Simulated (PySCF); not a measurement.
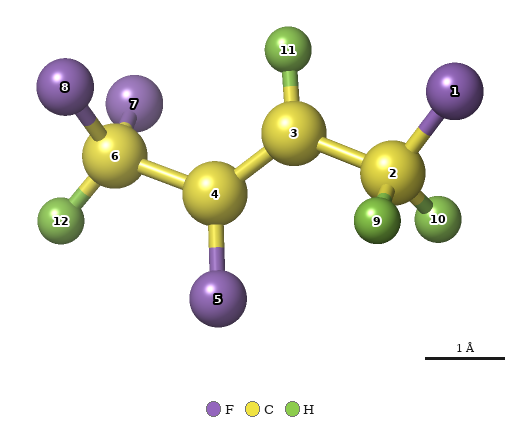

*The structure (ball-and-stick view, seen at a tilt; atoms are numbered from 1 in the order of the input).*

Run report: C₄H₄F₄, excited-state calculation

- system: C₄H₄F₄
- method: TDDFT CAM-B3LYP/def2-SVPD, vertical, gas phase, core orbitals frozen in the response (PySCF 2.14.0)

The geometry comes from this level: GFN2-xTB. It belongs to a series of runs on one base structure; here: constitutional isomer.

The program's output
```
coarse grid: 11168 points
cycle   1  E = -553.3786679428  dE =  1.205e+00  |g| = 9.105e-01  |ddm| = 4.889e+00
cycle   2  E = -553.3070943534  dE =  7.157e-02  |g| = 1.181e+00  |ddm| = 2.052e+00
cycle   3  E = -553.5309138012  dE = -2.238e-01  |g| = 6.454e-02  |ddm| = 1.146e+00
cycle   4  E = -553.5315942419  dE = -6.804e-04  |g| = 2.479e-02  |ddm| = 1.184e-01
cycle   5  E = -553.5317210535  dE = -1.268e-04  |g| = 6.689e-03  |ddm| = 4.913e-02
cycle   6  E = -553.5317295887  dE = -8.535e-06  |g| = 2.548e-03  |ddm| = 1.207e-02
final grid: 112736 points
cycle   7  E = -553.6102553711  dE = -3.108e-05  |g| = 6.036e-03  |ddm| = 6.922e-02
cycle   8  E = -553.6102522668  dE =  3.104e-06  |g| = 7.704e-03  |ddm| = 1.292e-02
cycle   9  E = -553.6102616608  dE = -9.394e-06  |g| = 3.535e-04  |ddm| = 5.951e-03
cycle  10  E = -553.6102616848  dE = -2.402e-08  |g| = 1.371e-04  |ddm| = 7.398e-04
cycle  11  E = -553.6102616888  dE = -3.931e-09  |g| = 3.631e-05  |ddm| = 2.330e-04
cycle  12  E = -553.6102616890  dE = -2.144e-10  |g| = 1.231e-05  |ddm| = 4.481e-05
```

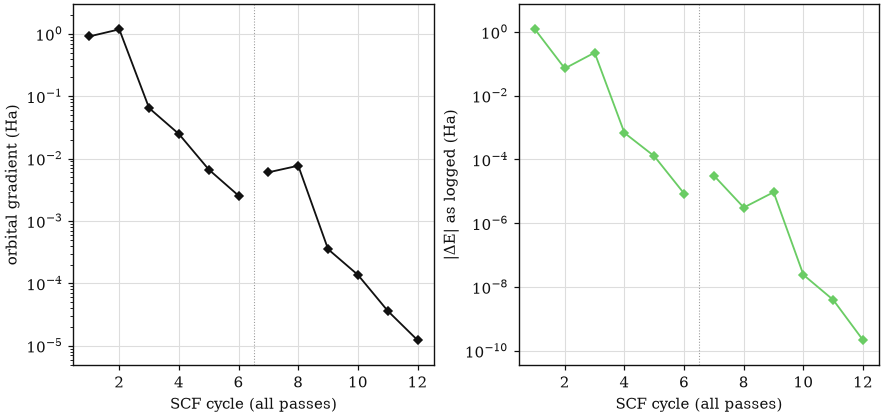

*Convergence of the self-consistent field: orbital gradient and size of the energy change against the SCF cycle. The dotted line marks the change from a coarse to the final integration grid.*

The first 6 cycles use a coarse grid, the final grid takes over at cycle 7, and the field converges after 12 cycles in all.

```
converged SCF energy = -553.6102616890

Static polarisability (au): isotropic 52.654, principal 42.110 49.230 66.624

Singlet excitations
state   eV       nm        f      main configurations
  1   6.9596    178.1   0.35937   H->L 0.97
  2   7.4052    167.4   0.00372   H->L+1 0.75
  3   7.9119    156.7   0.00011   H-1->L 0.93
  4   8.1872    151.4   0.00002   H->L+3 0.42, H->L+1 0.19, H->L+4 0.17
  5   8.3569    148.4   0.01376   H->L+2 0.77, H->L+4 0.09
  6   8.7024    142.5   0.01043   H->L+4 0.58, H->L+3 0.36
  7   8.9078    139.2   0.00057   H-3->L 0.83
  8   9.1741    135.1   0.02570   H-2->L 0.95

Triplet excitations (Tamm-Dancoff, eV): 4.0616 7.0987 7.5308
```

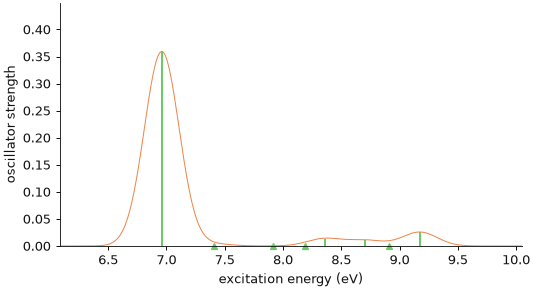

*Computed excitations as sticks (degenerate states added up, dark ones marked on the axis), with a Gaussian envelope of 0.35 eV full width at half maximum, scaled to the tallest.*

Of the 8 states the lowest lies at 6.96 eV (f = 0.359); the strongest line is at 6.96 eV, or 178 nm (f = 0.359).

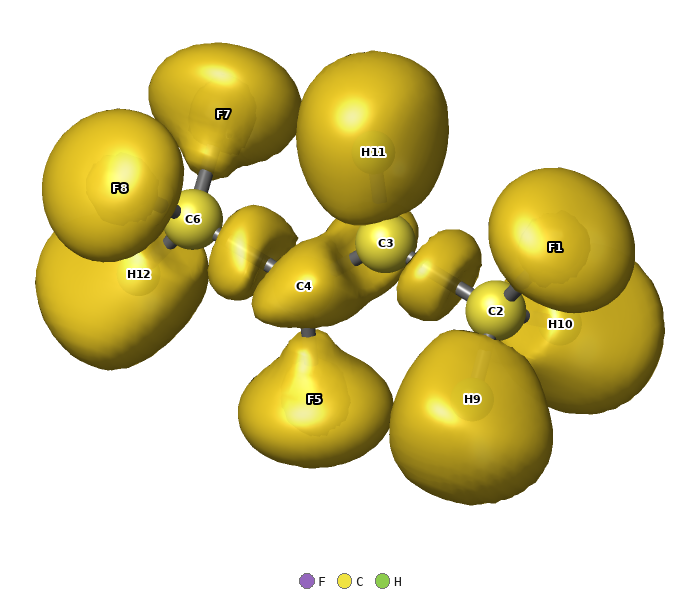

*Isosurface of the ELF at 0.75 (yellow), seen at a tilt. Only the valence region is drawn (cores and ρ < 0.01 e/Å³ removed).*

Values along some short contacts: C–C (1.32 Å): the ELF peaks at about 0.90 between the atoms (a multiple bond by its length, whose ELF region spreads away from the axis). C–F (1.35 Å): the ELF peaks at about 0.85 between the atoms (a shared but strongly polarised pair).

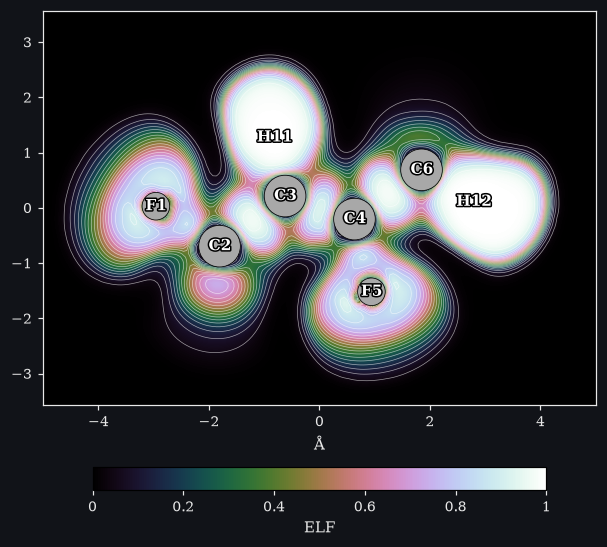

*Electron localisation function on the plane of atoms C4, C6 and H12. Grey discs, where drawn, cover atomic cores.*

The section cuts through F, C and H sites. C–C (1.32 Å): the ELF peaks at about 0.90 between the atoms (a multiple bond by its length, whose ELF region spreads away from the axis). C–C (1.49 Å): the ELF peaks at about 0.95 between the atoms, which marks a covalent bond.

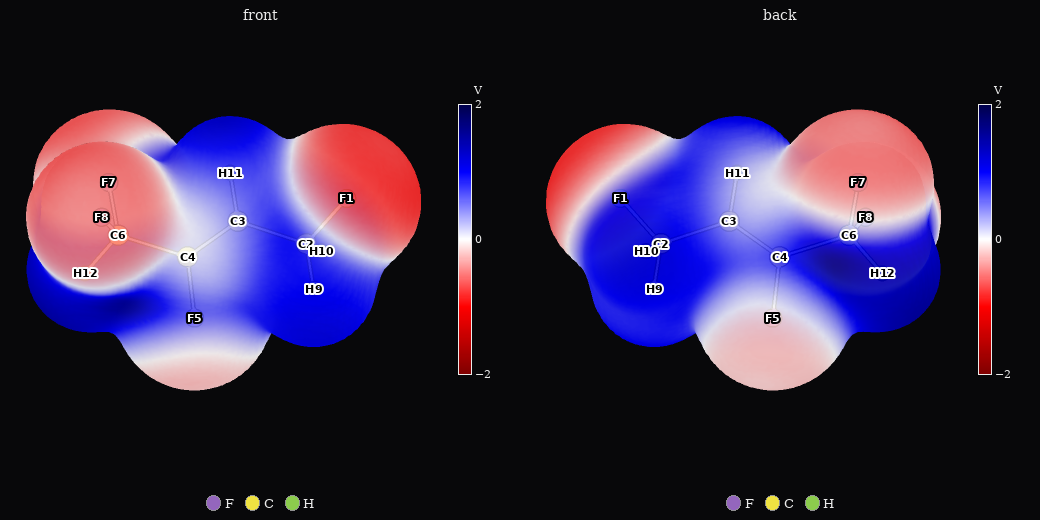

*The electrostatic potential painted on the density surface at 0.002 e/bohr³, seen at a tilt and from behind; red is negative and blue positive.*

Its dipole moment is 1.64 D.

This output came from the following input.

Input file
```
{"job": {"kind": "uv", "xc": "CAM-B3LYP", "basis": "def2-SVPD", "nstates": 8, "ntriplets": 3}, "charge": 0, "multiplicity": 1}
F      2.674183     0.929257    -0.883837
C      1.942360     0.112094    -0.069436
C      0.483946     0.280039    -0.340789
C     -0.475844    -0.294963     0.366022
F     -0.195235    -1.094376     1.418378
C     -1.952391    -0.152268     0.107662
F     -2.265120    -0.568342    -1.143449
F     -2.331326     1.146787     0.170379
H      2.192246     0.373230     0.965770
H      2.266095    -0.916927    -0.270752
H      0.216133     0.912199    -1.173573
H     -2.553849    -0.727417     0.827598
```

The first line tells a small driver script what to run in PySCF; the rest is the geometry in Å.

Launch command:
```bash
OMP_NUM_THREADS=1 python <driver script> task.json out
```

Results in brief

```tsv
quantity	value
outcome	converged
total energy	−553.610262 hartree
HOMO	−9.55 eV
LUMO	0.19 eV
dipole moment	1.64 D
mean polarisability	52.65 a.u.
lowest singlet excitation	6.96 eV
hardware	1 CPU thread, shared host
wall time	79 s
peak memory	0.9 GiB
```

Hardware: one thread of Arm Neoverse N1. The machine was shared with other jobs.
